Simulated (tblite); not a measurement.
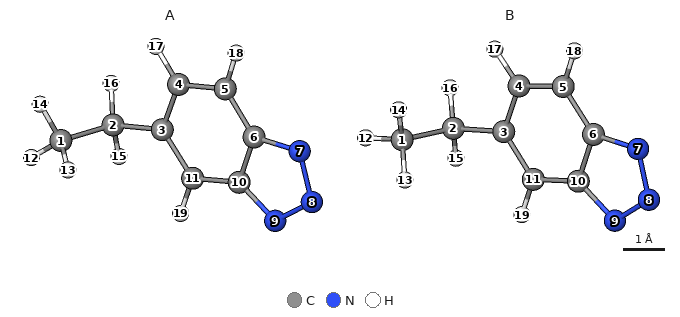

Two geometries of C8H8N3 (charge −1), drawn at one scale. One is the start of a relaxation, the other its converged end. Style: ball-and-stick. Shown at a tilt.

These are results of GFN2-xTB geometry optimisation, gas phase (tblite), not measurements. 

**Which geometry has the lower energy?**

Structure B is the relaxed one. After 53 geometry steps the energy has fallen by 45.6 kJ/mol. H14 moves most after the best rigid fit: 0.61 Å. Largest moves by element: H 0.61 Å, C 0.12 Å, N 0.11 Å. Near-neighbour distances that change, for instance: C6–C10 1.381 → 1.436 Å, C2–C3 1.471 → 1.508 Å, C1–H14 1.125 → 1.089 Å, C2–H15 1.123 → 1.094 Å. Bond angles that change, for instance: C3–C2–H15 103.9° → 109.8°, C4–C5–H18 115.6° → 121.2°, N7–N8–N9 108.8° → 113.8°. Among other motions, torsion angles change about C1–C2 by about 30°. The run took 0.43 s on 1 thread of Arm Neoverse V1, on a shared host.
